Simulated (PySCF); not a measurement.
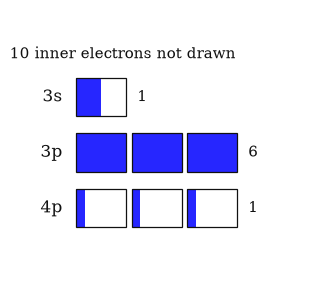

Figure 1. The outer shells of the nominal configuration: a box for each of the 2l + 1 orbitals, shaded by the share of the shell that is filled, with the electron count at the right.

## Run report: Ar, atomic calculation

- system: Ar, configuration 1s2 2s2 2p6 3s1 3p6 4p1, multiplicity 3.
- method: unrestricted LDA, aug-cc-pCVTZ-DK plus 1 even-tempered diffuse shell per l, spin-free X2C-1e, Gaussian nucleus (PySCF)

**Input**
```python
from pyscf import gto, scf, dft, mp, cc
import basis_set_exchange as bse
mol = gto.M(atom="Ar 0 0 0", charge=0, spin=2, symmetry="D2h",
            basis=gto.basis.parse(bse.get_basis("aug-cc-pCVTZ-DK", elements=["Ar"], fmt="nwchem", augment_diffuse=1)),
            nucmod="G")
mf = dft.UKS(mol, xc="LDA,VWN").sfx2c1e()
mf.irrep_nelec = {'Ag': (3, 2), 'B1u': (2, 2), 'B2u': (3, 2), 'B3u': (2, 2)}
mf.kernel()
```

The script is an equivalent of what the driver set up; the driver started from orbitals of its own, so the log can be shorter than this script's would be, and it computed the properties (radii, ⟨L²⟩, response) afterwards. It held the occupations shell by shell, which the script's counts by irreducible representation don't always enforce.

**Output (extracts)**
```
damping factor = 0
level_shift factor = 0
DIIS = <class 'pyscf.scf.diis.CDIIS'>
diis_start_cycle = 1
diis_space = 10
diis_damp = 0
SCF conv_tol = 1e-09
SCF conv_tol_grad = None
number electrons alpha = 10  beta = 8
XC functionals = LDA,VWN
    P. A. M. Dirac.,  Math. Proc. Cambridge Philos. Soc. 26, 376 (1930)
    F. Bloch.,  Z. Phys. 57, 545 (1929)
    S. H. Vosko, L. Wilk, and M. Nusair.,  Can. J. Phys. 58, 1200 (1980)
cycle= 1 E= -526.734475015846  delta_E= -0.0217  |g|= 0.0456  |ddm|= 0.379
cycle= 2 E= -526.734838198281  delta_E= -0.000363  |g|= 0.0299  |ddm|= 0.0922
cycle= 3 E= -526.735138604586  delta_E= -0.0003  |g|= 0.0072  |ddm|= 0.037
cycle= 4 E= -526.735143453648  delta_E= -4.85e-06  |g|= 0.000217  |ddm|= 0.00296
cycle= 5 E= -526.735143477645  delta_E= -2.4e-08  |g|= 1.08e-05  |ddm|= 0.000476
cycle= 6 E= -526.735143477725  delta_E= -8e-11  |g|= 5.8e-07  |ddm|= 3.8e-05
converged SCF energy = -526.735143477725  <S^2> = 2.0007995  2S+1 = 3.0005329
```

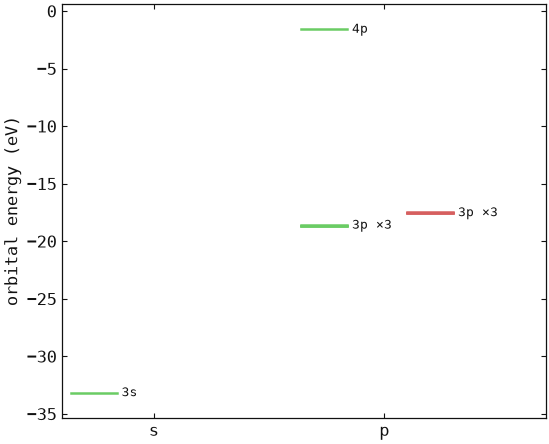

Figure 2. Orbital energies of the mean field, from the top down to −33.2 eV, by angular momentum, α spin at the left of each column and β at the right; ×n counts the orbitals under one label. Empty levels that the record names by l alone aren't drawn. The highest filled orbital is 4p α at −1.59 eV, the lowest empty one s β at −31.9 eV.

**Summary**

```tsv
quantity	value
outcome	converged
total energy	−526.735143 hartree
⟨S²⟩	2.001
⟨L²⟩	2.00
SCF iterations	6
hardware	1 CPU thread, shared host
CPU time	0.52 s (integrals apart)
```

**Remarks**

The driver held the occupations shell by shell, and empty s levels lie below the filled 4p. This is not the ground configuration of the species.
